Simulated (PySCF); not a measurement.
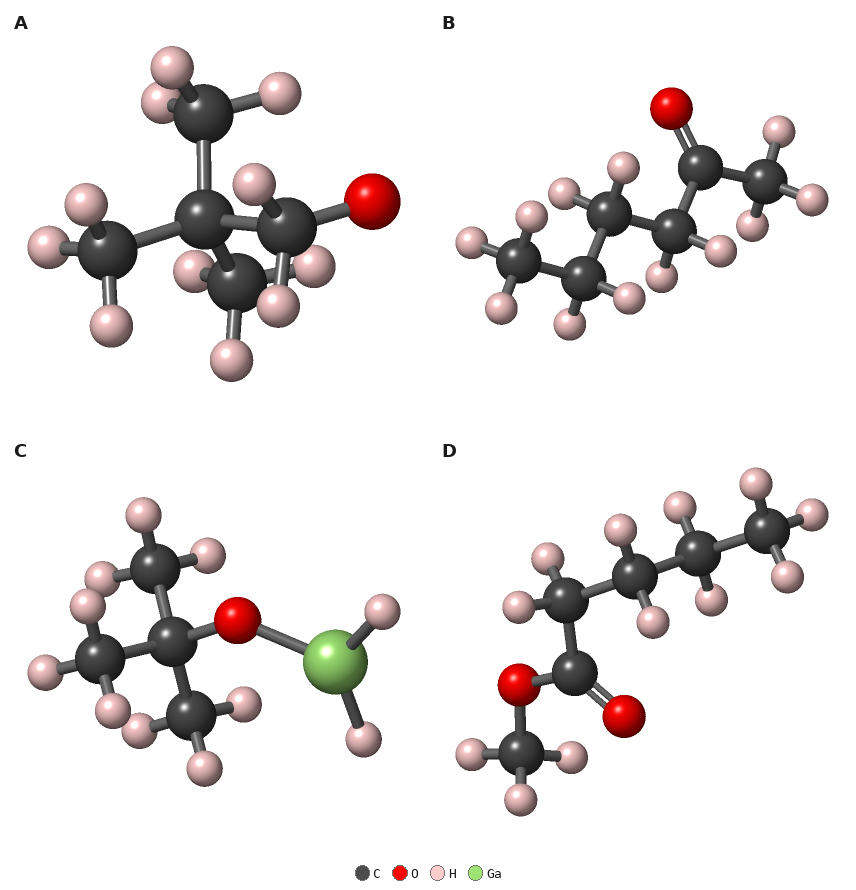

The picture comes from a calculation with PySCF.

```xyz
17
charge -1, multiplicity 1
C    -0.8679   -1.4703   -0.8311
C    -0.2664   -0.1895   -0.2796
C    -1.1417    1.0208   -0.5802
C     1.1378    0.0507   -0.8200
C    -0.1272   -0.2544    1.3038
O     0.3848    0.8136    1.8444
H    -0.9593   -1.4626   -1.9336
H    -0.2454   -2.3394   -0.5508
H    -1.8761   -1.6366   -0.4106
H    -0.7671    1.8339    0.0656
H    -1.1173    1.3276   -1.6430
H    -2.1926    0.8211   -0.3037
H     1.5740    0.8479   -0.1938
H     1.1529    0.3419   -1.8873
H     1.7611   -0.8536   -0.6996
H    -1.1954   -0.5493    1.6393
H     0.4460   -1.2473    1.4646
```

Which panel shows the molecule in this file?

A. The file holds C5H11O(-), `CC(C)(C)C[O-]`.

Time and hardware: 4 timed runs behind this (inputs of 17 to 20 atoms) took 35 to 82 s of wall time each, on one thread (processor not recorded).
